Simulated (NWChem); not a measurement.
## Run report: BH2F, single-point calculation

System: BH2F.
Method: B3LYP/cc-pVTZ, RKS (NWChem 7.3.0).

A bond length was changed on purpose from its optimised value.

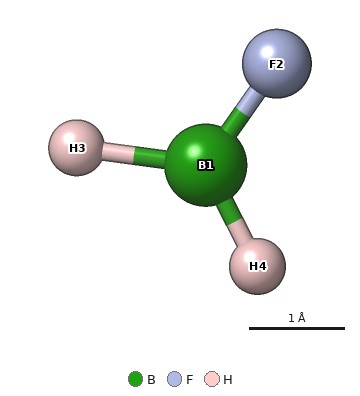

*The structure (ball-and-stick view, seen on its broad side; atoms are numbered from 1 in the order of the input).*

Bond lengths as drawn: B–F 1.32 Å and B–H 1.20 to 1.38 Å.

### Input file
```python
from ase import Atoms
from ase.calculators.nwchem import NWChem

system = Atoms('BFHH', positions=[
    [0.120516, 0.092789, -0.063358],
    [1.209016, -0.199911, 0.617342],
    [-1.012500, -0.649100, 0.186200],
    [0.182016, 0.986389, -0.858158],
])

calc = NWChem(
    label='test',
    theory='dft',
    memory='2200 mb',
    basis='cc-pVTZ',
    basispar='spherical bse',
    dft={'xc': 'b3lyp', 'mult': '1', 'grid': 'xfine', 'convergence': 'energy 1e-08', 'iterations': '100', 'mulliken': None},
    task='energy',
)
system.calc = calc

print(f"energy = {system.get_potential_energy():.6f} eV")
print("dipole (e A):", system.get_dipole_moment().round(4))
```

### File test.nwi
```
title "test"

permanent_dir test

scratch_dir test

start test

geometry units angstrom nocenter noautosym noautoz
  B  1.2051600000000000e-01 9.2788999999999996e-02 -6.3357999999999998e-02
  F  1.2090160000000001e+00 -1.9991100000000001e-01 6.1734199999999995e-01
  H  -1.0125000000000000e+00 -6.4910000000000001e-01 1.8620000000000000e-01
  H  1.8201600000000001e-01 9.8638899999999996e-01 -8.5815799999999998e-01
end

memory 2200 mb

basis spherical bse noprint
   * library cc-pVTZ
end

dft
  xc b3lyp
  mult 1
  grid xfine
  convergence energy 1e-08
  iterations 100
  mulliken
end

task dft energy
```

Run on 1 thread of Intel Xeon @ 2.90GHz (Ice Lake), 192 GiB of memory available, shared host.

Command:
```bash
export ASE_NWCHEM_COMMAND="nwchem PREFIX.nwi > PREFIX.nwo"
python run.py
```

### Output
```
energy = -3427.855702 eV
dipole (e A): [-0.0689  0.062  -0.0829]
```

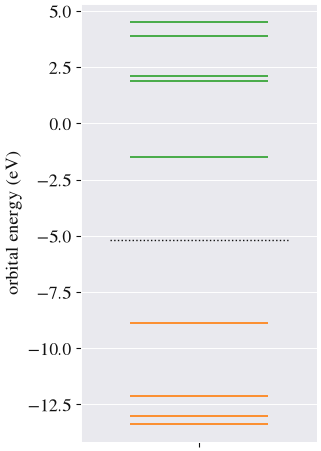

*Orbital energies near the frontier; the dotted line parts filled from empty levels, and levels within 0.02 eV of each other stand side by side.*

Highest filled −8.89 eV, lowest empty −1.48 eV, 7.41 eV apart.

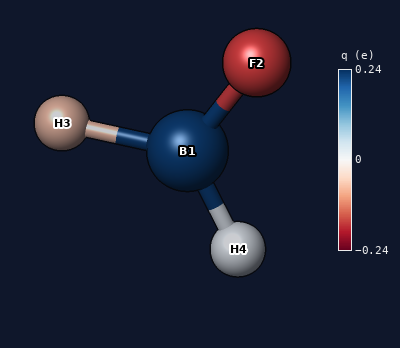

*Mulliken charges, as the colour of each atom (ball-and-stick view, seen at an oblique angle; atoms are numbered from 1 in the order of the input; Mulliken charges depend strongly on the basis).*

By element: B +0.23, F −0.17 and H −0.07 to +0.01 e.

### Summary

| quantity | value |
| --- | --- |
| outcome | converged |
| total energy | −125.971375 hartree |
| basis functions | 88 |
| HOMO | −8.89 eV |
| LUMO | −1.48 eV |
| dipole moment | 0.60 D |
| wall time | 21 s |
| peak memory | 0.12 GiB |
